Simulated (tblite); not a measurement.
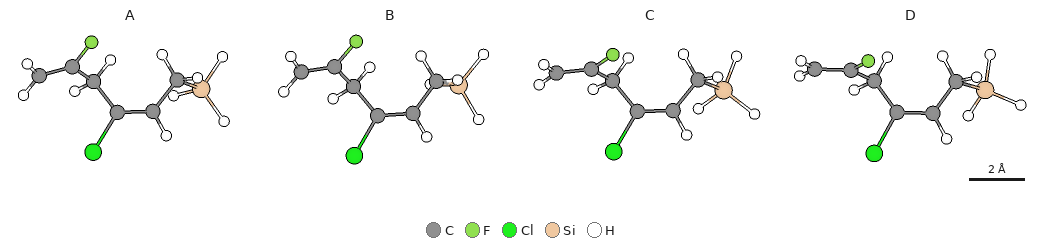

4 geometries from one relaxation of C6H10ClFSi, in shuffled order. A ball-and-stick model, seen at a tilt.

All numbers below come from tblite, GFN2-xTB geometry optimisation, gas phase. 

Q: Order the frames from highest to lowest energy.

A: D, C, A, B. They are steps 0, 48, 69, 130, at +10.2 kcal/mol, +1.37 kcal/mol, +0.50 kcal/mol relative to the last. Over 130 geometry steps the energy falls by 10.2 kcal/mol. An H atom moves most after the best rigid fit: 1.33 Å. By element the largest moves are H 1.33 Å, F 1.24 Å, C 0.45 Å, Si 0.31 Å, Cl 0.13 Å. Near-neighbour distances that change, for instance: C–C 1.454 → 1.505 Å, C–H 1.135 → 1.090 Å, C–Cl 1.779 → 1.743 Å, C–Si 1.888 → 1.915 Å. Among the angles between lasting bonds that change: C–C–H 117.1° → 109.5°, C–C–H 115.1° → 121.4°, C–C–H 117.5° → 111.3°. Groups turn about C–Si by about 40°, C–C by about 30°, C–C by about 25°. The run took 2.1 s on 1 thread of Arm Neoverse N1, with other jobs on the host.
